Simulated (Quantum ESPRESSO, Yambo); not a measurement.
# Quasiparticle gap of PtSeS (1T monolayer (Janus)) in Yambo, part 3 of 3

Aim: the G0W0 gap of PtSeS (1T monolayer (Janus)) on PBE, step by step.

Quantum ESPRESSO 7.5 and Yambo 5.3.0; PBE and many-body steps on it, plane waves. Known limits of the many-body steps: not at the basis limit; no spin polarisation; d states lean on the start; no spin-orbit coupling.

So far. Step 3 (Bands along the symmetry lines): The gap is 1.502 eV, −0.003 eV from the run before at this level. Step 4 (Empty states on the mesh, 6×6×1 mesh, 255 bands): On this mesh the gap is 1.684 eV. The earlier step found 1.505 eV, so this mesh misses an edge.

### 6. Screening and self-energy, 6×6×1 mesh, 131 bands, screening to 108.8 eV

G0W0 replaces the xc potential by the self-energy, built once from these orbitals. Only a window of levels is corrected, while the sums run over the empty bands that the input names.

This step: G0W0 on PBE, plane waves, norm-conserving pseudopotentials.

File gw2.in:

```
HF_and_locXC
gw0
dyson
ppa
em1d
rim_cut
rim_w
RandQpts= 3000000
RandGvec= 100 RL
CUTGeo= "slab z"
RandGvecW= 9 RL
EXXRLvcs= 104 Ry
VXCRLvcs= 416 Ry
Chimod= "HARTREE"
% BndsRnXp
 1 | 131 |
%
NGsBlkXp= 8 Ry
% LongDrXp
 1 | 1 | 0 |
%
% GbndRnge
 1 | 131 |
%
DysSolver= "n"
ExtendOut
PPAPntXp= 27.21138 eV
% QPkrange
 5 | 5 | 23 | 26 |
 7 | 7 | 23 | 26 |
 2 | 2 | 23 | 26 |
 1 | 1 | 23 | 26 |
%
```

Started as:

```sh
OMP_NUM_THREADS=1 mpirun -n 4 yambo -F gw2.in -J gw2 -C gw2 > gw2.log
```

The program printed:

```text
 Yambo, version 5.3.0

 [02] CORE Variables Setup
 =========================

  [... cell, symmetries and grids as in the set-up ...]

  [02.05] Energies & Occupations
  ==============================

  [X] === General ===
  [X] Electronic Temperature                        :  0.000000  0.000000 [eV K]
  [X] Bosonic    Temperature                        :  0.000000  0.000000 [eV K]
  [X] Finite Temperature mode                       : no
  [X] El. density                                   :  0.27584E+24 [cm-3]
  [X] Fermi Level                                   : -0.075448 [eV]

  [X] === Gaps and Widths ===
  [X] Conduction Band Min                           :  1.684395 [eV]
  [X] Valence Band Max                              :  0.000000 [eV]
  [X] Filled Bands                                  :  24
  [X] Empty Bands                                   :   25  255
  [X] Direct Gap                                    :  1.804681 [eV]
  [X] Direct Gap localized at k                     :  2
  [X] Indirect Gap                                  :  1.684395 [eV]
  [X] Indirect Gap between kpts                     :   5   7
  [X] Last valence band width                       :  1.320086 [eV]
  [X] 1st conduction band width                     :  1.355459 [eV]

 [03] Transferred momenta grid and indexing
 ==========================================

 IBZ Q-points                                      :   7
 BZ  Q-points                                      :   36

 K/Q-points units:
 rlu = crystal or reduced units; cc = cartesian coordinates; iku = interal k-units

 Q [1]          [rlu]:  0.000000  0.000000  0.000000
 Q [2]          [rlu]:  0.30615E-17  0.16667       0.0000
 Q [3]          [rlu]:  0.61230E-17  0.33333       0.0000
 Q [4]          [rlu]: -0.91846E-17 -0.50000       0.0000
 Q [5]          [rlu]:  0.166667  0.166667  0.000000
 Q [6]          [rlu]:  0.166667  0.333333  0.000000
 Q [7]          [rlu]:  0.333333  0.333333  0.000000

 [04] Coloumb potential Random Integration (RIM)
 ===============================================

 Performing RIM of v_slab

  [04.01] RIM initialization
  ==========================

  * Diagonal components only detected *

  8 x (sBL volume)        :  0.046940 [a.u.]
  sBZ random points       :  3000000
  Points outside the sBZ  :  24001124
  RL volume               :  0.211232 [a.u.]
  Integrated volume       :  0.211222 [a.u.]

  [04.02] RIM integrals
  =====================

  Gamma point sphere radius             :  0.041051 [a.u.]
  Points outside the sphere             :  2398760
  [Int_sBZ(q=0) 1/q^2]*(Vol_sBZ)^(-1/3) =:  7.523175
                                 should be <:  7.795600

  Summary of Coulomb integrals for non-metallic bands |Q|[au] RIM/Bare

  Q [1] 0.100000E-4 0.965054 * Q [2] 0.174831 1.013146
  Q [5] 0.302816 1.028739 * Q [3] 0.349662 1.025894
  Q [6] 0.462559 1.018154 * Q [4] 0.524493 1.015091
  Q [7] 0.605632 1.011305
  Non-periodic chartesian directions : none
  Optical renormalization            :  28.34589 [au]
  Polarizability dimension           : length

 [05] Coloumb potential CutOffslab
 =================================

 Cut directionsZ
 Slab Cutoff:Z
 Symmetry test passed : yes

 [06] Dipoles
 ============

  [06.01] Setup: observables and procedures
  =========================================

  [WARNING] [x,Vnl] slows the Dipoles computation. To neglect it rename the ns.kb_pp file

 [07] Dynamic Dielectric Matrix (PPA)
 ====================================

 [WR./gw2//ndb.pp]---------------------------------------------------------------
  Brillouin Zone Q/K grids (IBZ/BZ)                :    7   36    7   36
  RL vectors                                       :  24571 [WF]
  Coulomb cutoff potential                         : slab z
  Electronic Temperature                           :  0.000000 [K]
  Bosonic    Temperature                           :  0.000000 [K]
  PPA    diel. fun.  energies                      : Perdew, Burke & Ernzerhof(X)+Perdew, Burke & Ernzerhof(C)
  wavefunctions                                    : Perdew, Burke & Ernzerhof(X)+Perdew, Burke & Ernzerhof(C)
  Global Gauge                                     : length
  X matrix size                                    :   463
  X band range                                     :    1  131
  X e/h energy range                               : -1.000000 -1.000000 [eV]
  X Time ordering                                  : R
  X Hxc Kernel                                     : HARTREE
  X Drude frequency                                :  0.000000  0.000000
  X poles                                          :  100.0000 [o/o]
  RL vectors in the sum                            :  24571
  [r,Vnl] included                                 : yes
  Field direction                                  :  0.707107E-5  0.707107E-5   0.00000
  BZ energy Double Grid                            : no
  BZ energy DbGd points                            : 0
  BZ Q point size factor                           : -1.000000
  X Optical Averaged directions                    : none

 [08] Local Exchange-Correlation + Non-Local Fock
 ================================================

 [VXC] Plane waves :  168305
 [EXS] Plane waves :  21009

 QP @ state[ 1 ] K range:  1  2
 QP @ state[ 1 ] b range:  23  26
 QP @ state[ 2 ] K range:   5   5
 QP @ state[ 2 ] b range:  23  26
 QP @ state[ 3 ] K range:   7   7
 QP @ state[ 3 ] b range:  23  26

 [xc] Functional : Perdew, Burke & Ernzerhof(X)+Perdew, Burke & Ernzerhof(C)
 [xc] LIBXC used to calculate xc functional
  PP Number of Atomic Species                      :  3
  NLCC RL compoments                               :  168305
  PP Number of Atomic Species                      :  3
  NLCC RL compoments                               :  168305

 [xc] E_xc :  -39.10072 [Ha]
      E_xc :  -78.20145 [Ry]

  Local XC kind (lXC) : Perdew, Burke & Ernzerhof(X)+Perdew, Burke & Ernzerhof(C)
  Non-Local XC kind (nlXC) : Hartree-Fock

  Corrections @ K [1] :  [eV]
 <23|nlXC|23> = -16.23469  0.58712E-17 <23|lXC|23> = -14.42648 -0.37763E-15
 <24|nlXC|24> = -16.23467 -0.37848E-18 <24|lXC|24> = -14.42648 -0.18882E-15
 <25|nlXC|25> = -13.67286  0.30376E-17 <25|lXC|25> = -17.40668 -0.37763E-15
 <26|nlXC|26> = -13.67287  0.43572E-17 <26|lXC|26> = -17.40668  0.000000

  Corrections @ K [2] :  [eV]
 <23|nlXC|23> = -17.64015  0.53030E-18 <23|lXC|23> = -15.46729  0.18882E-15
 <24|nlXC|24> = -18.11079  0.16840E-17 <24|lXC|24> = -15.53342 -0.18882E-15
 <25|nlXC|25> = -13.10638  0.99659E-18 <25|lXC|25> = -16.27322  0.000000
 <26|nlXC|26> = -13.25198  0.19167E-17 <26|lXC|26> = -16.98333 -0.18882E-15

  Corrections @ K [5] :  [eV]
 <23|nlXC|23> = -20.59470  0.64101E-17 <23|lXC|23> = -17.33995 -0.94408E-16
 <24|nlXC|24> = -17.75075  0.43336E-17 <24|lXC|24> = -15.32246  0.000000
 <25|nlXC|25> = -12.59272 -0.17826E-19 <25|lXC|25> = -15.94714 -0.94408E-16
 <26|nlXC|26> = -12.95844 -0.52913E-17 <26|lXC|26> = -16.46767 -0.16964E-16

  Corrections @ K [7] :  [eV]
 <23|nlXC|23> = -21.80179  0.47119E-17 <23|lXC|23> = -18.16912  0.18882E-15
 <24|nlXC|24> = -21.61509 -0.33392E-17 <24|lXC|24> = -17.93470  0.94408E-16
 <25|nlXC|25> = -12.76673  0.38481E-17 <25|lXC|25> = -16.25906  0.000000
 <26|nlXC|26> = -12.94528  0.55726E-20 <26|lXC|26> = -16.66239 -0.47204E-16

  [08.01] Hartree-Fock occupations report
  =======================================

  [Hartree-Fock] === General ===
  [Hartree-Fock] Electronic Temperature             :  0.000000  0.000000 [eV K]
  [Hartree-Fock] Bosonic    Temperature             :  0.000000  0.000000 [eV K]
  [Hartree-Fock] Finite Temperature mode            : no
  [Hartree-Fock] El. density                        :  0.27584E+24 [cm-3]
  [Hartree-Fock] Fermi Level                        : -0.075448 [eV]

  [Hartree-Fock] === Gaps and Widths ===
  [Hartree-Fock] Conduction Band Min                :  1.890094 [eV]
  [Hartree-Fock] Valence Band Max                   : -0.487033 [eV]
  [Hartree-Fock] Filled Bands                       :  24
  [Hartree-Fock] Empty Bands                        :   25  255
  [Hartree-Fock] Direct Gap                         :  2.377127 [eV]
  [Hartree-Fock] Direct Gap localized at k          :  3
  [Hartree-Fock] Indirect Gap                       :  2.377127 [eV]
  [Hartree-Fock] Indirect Gap between kpts          :  3  3
  [Hartree-Fock] Last valence band width            :  3.928619 [eV]
  [Hartree-Fock] 1st conduction band width          :  4.883585 [eV]

 [09] Dyson equation: Newton solver
 ==================================

  [09.01] RIM-W interpolation
  ===========================

  [WARNING] RIM-W works only for 2D semiconductors with slab cutoff
  Found compatible q grid: 2D
  q_min[ 1 ]:  0.16667      0.42445E-12   0.0000     [rlu]
   0.166667  0.083333  0.000000 [iku]
  q_min[ 2 ]:  0.30615E-17  0.16667       0.0000     [rlu]
  -0.15775E-10  0.16667       0.0000     [iku]
  G-vectors :   9
  G-vectors loaded:   63
  Number of interpolated frequencies:  2

  Evaluating coefficients q = 0
  Evaluating coefficients q = 0

  [09.02] RIM-W integrals
  =======================

  8 x (sBL volume)        :  0.046940 [a.u.]
  sBZ random points       :  3000000
  Points outside the sBZ  :  24001124
  RL volume               :  0.211232 [a.u.]
  Integrated volume       :  0.211222 [a.u.]

  [09.03] RIM integrals
  =====================

  Comparison between head Wc = W - v averages: < Wc > [au] RIM-W/RIM

   < -Wc [Q = 1] > 0.371626E-1 0.511343E-4 * < -Wc [Q = 2] > 0.005619 0.005436
   < -Wc [Q = 3] > 0.101755E-2 0.997029E-3 * < -Wc [Q = 4] > 0.341426E-3 0.337765E-3
   < -Wc [Q = 5] > 0.001491 0.001456 * < -Wc [Q = 6] > 0.481214E-3 0.475364E-3
   < -Wc [Q = 7] > 0.222034E-3 0.219553E-3

  Comparison between head Wc = W - v averages: < Wc > [au] RIM-W/RIM

   < -Wc [G = 1,G`=0] > 0.371626E-1 0.511343E-4 * < -Wc [G = 2,G`=0] >-0.002175 0.000000
   < -Wc [G = 3,G`=0] >-0.002175 0.000000 * < -Wc [G = 4,G`=0] > 0.267613E-4  0.00000
   < -Wc [G = 5,G`=0] > 0.267208E-4  0.00000 * < -Wc [G = 6,G`=0] > 0.128436E-3  0.00000
   < -Wc [G = 7,G`=0] > 0.128470E-3  0.00000 * < -Wc [G = 8,G`=0] >-0.279601E-4  0.00000
   < -Wc [G = 9,G`=0] >-0.279601E-4  0.00000

 [10] G0W0 (W PPA)
 =================

 [  GW  ] Bands range     :    1  131
 [GW/PPA] G damping       :  0.100000 [eV]

 QP @ state[ 1 ] K range:  1  2
 QP @ state[ 1 ] b range:  23  26
 QP @ state[ 2 ] K range:   5   5
 QP @ state[ 2 ] b range:  23  26
 QP @ state[ 3 ] K range:   7   7
 QP @ state[ 3 ] b range:  23  26

  Sc/G bands                                       :    1  131
  Sc/G damping                                     :  0.100000 ev
  Sc bands terminator                              : no
  Sx RL components                                 :  21009

  QP @ state[ 1 ] K range                          :  1  2
  QP @ state[ 1 ] b range                          :  23  26
  QP @ state[ 2 ] K range                          :   5   5
  QP @ state[ 2 ] b range                          :  23  26
  QP @ state[ 3 ] K range                          :   7   7
  QP @ state[ 3 ] b range                          :  23  26
  GF energies kind                                 : Perdew, Burke & Ernzerhof(X)+Perdew, Burke & Ernzerhof(C)
  GF WF`s kind                                     : Perdew, Burke & Ernzerhof(X)+Perdew, Burke & Ernzerhof(C)
  Xs energies kind                                 : Perdew, Burke & Ernzerhof(X)+Perdew, Burke & Ernzerhof(C)
  Xs WF`s kind                                     : Perdew, Burke & Ernzerhof(X)+Perdew, Burke & Ernzerhof(C)

 [14] Game Over & Game summary
```

Numbers from this step:

```yaml
g0w0_gap_on_the_mesh: 2.894 eV
starting_gap_on_the_mesh: 1.684 eV
k_of_the_valence_top: 0, 0.1667, 0
k_of_the_conduction_bottom: 0.3333, 0.3333, 0
least_direct_g0w0_gap_on_the_computed_points: 2.987 eV
z_at_the_valence_top: 0.7404
z_at_the_conduction_bottom: 0.7457
```

The gap on the mesh goes from 1.68 eV to 2.89 eV, a correction of +1.21 eV. The start differs from the 1.50 eV found before because the two sample other k points.

Limits: finite bands, cutoff and mesh; no spin polarisation; d states lean on the start; no spin-orbit coupling. v1 is the top filled band, c1 the lowest empty one. The levels before and after the correction (eV, zero at the valence-band top of each column):

```csv
,conduction bottom,valence top
Kohn-Sham,1.68,0.00
G0W0,2.89,0.00
```

```csv
,level,energy (eV)
Kohn-Sham,(0 0.167 0) v2,-0.169
Kohn-Sham,(0 0.167 0) v1,-0.005
Kohn-Sham,(0 0.167 0) c1,1.800
Kohn-Sham,(0 0.167 0) c2,2.716
Kohn-Sham,(0.333 0.333 0) v2,-0.996
Kohn-Sham,(0.333 0.333 0) v1,-0.735
Kohn-Sham,(0.333 0.333 0) c1,1.684
Kohn-Sham,(0.333 0.333 0) c2,2.156
G0W0,(0 0.167 0) v2,-0.157
G0W0,(0 0.167 0) v1,0.000
G0W0,(0 0.167 0) c1,2.987
G0W0,(0 0.167 0) c2,4.026
G0W0,(0.333 0.333 0) v2,-0.818
G0W0,(0.333 0.333 0) v1,-0.575
G0W0,(0.333 0.333 0) c1,2.894
G0W0,(0.333 0.333 0) c2,3.422
```

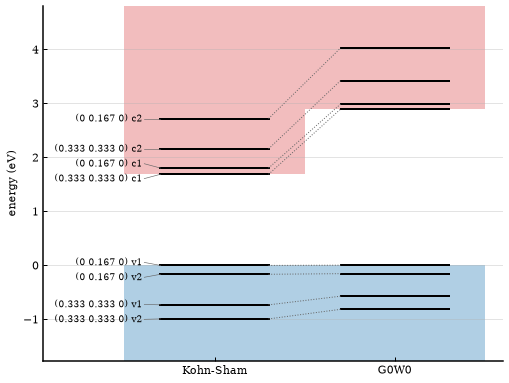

Levels before and after the correction. Shaded: valence and conduction bands.

### 7. Where the time went

Times are wall times on the hardware named with each run, good to a factor of about two.

```csv
step,time,memory (GiB)
ground state,43 s,0.85
bands along the symmetry lines,25 s,0.65
empty states on the mesh,2.3 min,2.1
```

### 8. Results

```yaml
pbe_gap: 1.50 eV, indirect
g0w0_gap_on_the_mesh: 2.89 eV
g0w0_gap_over_the_zone_rigid_shift: 2.71 eV
gw_settings: 6×6×1 mesh, 131 bands, screening to 108.8 eV, Godby-Needs plasmon pole
known_limits: not at the basis limit; no spin polarisation; d states lean on the start; no spin-orbit coupling
```

G0W0 moves the gap on the mesh from 1.68 eV to 2.89 eV (+1.21 eV), with Z of 0.74 and 0.75 at the edges. The mesh misses the band edges by 0.18 eV in all; a rigid shift gives 2.71 eV for the zone. The dearest step here is «screening and self-energy». Bands and cutoff are finite, so the gap is not at the basis limit. The miss can reach some tenths of an eV and take either sign; the mesh is an error of its own. A denser mesh or path gives a starting gap of 1.50 eV: the GW mesh misses a band edge, so its gaps are not the fundamental one. The runs have no spin polarisation. For a closed low-spin shell that is the natural state; where a d or f shell is open it is a constraint, and the gap is then not the crystal's own. With d states at the gap, one-shot GW leans hard on its start. The many-body steps are scalar-relativistic: spin-orbit coupling is not in them.

[Paths, hosts, dates, memory and timing lines, banners, echoed tables and standing remarks are left out of the program output.]

[Logs are printed without paths, hosts, clocks, repeated set-up lines and the standing remarks that a program may print on its own settings, such as how far it seeks lower states.]

[Runs of the session that timed out or met a known fault of the program may be left out.]

[Hosts, paths, dates, database ids (printed as entryN), source tags and the programs' standing remarks are cut or masked in the printed files.]
